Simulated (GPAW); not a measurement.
# Eigenchannels: one Si atom in an Os chain

The transmission of one Si atom in an Os chain is taken apart here into eigenchannels, independent ways through the junction (PBE in GPAW, DZP basis). They are numbered by size at each energy, so that one number can stand for different waves at different energies. The atoms stand where they were built, without relaxation. Spin–orbit coupling is left out. Both spins are treated alike.

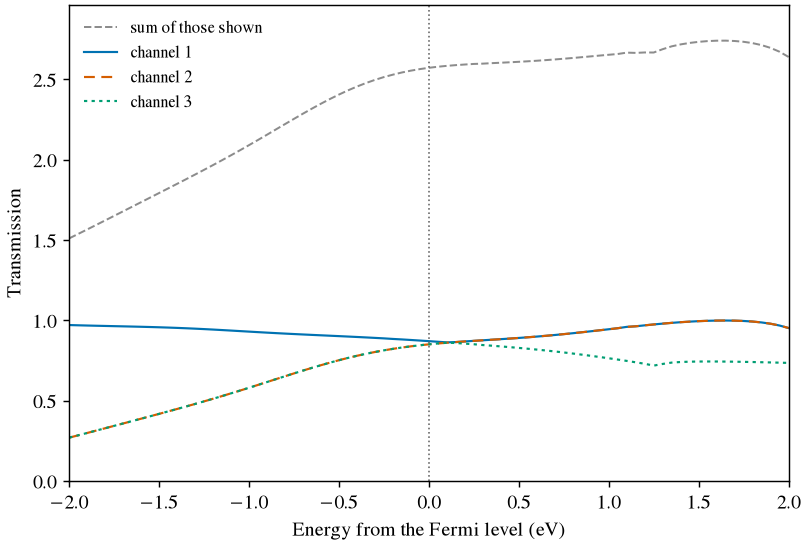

At the Fermi level channel 1, channel 2 and channel 3 pass 0.87, 0.85 and 0.85 of an electron wave for each spin. The leads are straight, evenly spaced chains, which a free chain of such atoms needn't be.

Unless a measurement is named, the values are calculated.

Run time: 2.3 min on 1 thread of Arm Neoverse V2, shared host (GPAW, transmission, PBE, LCAO, SiOs14, 15 atoms, k-mesh 1×1×3, basis dzp, transverse mesh 1×1).
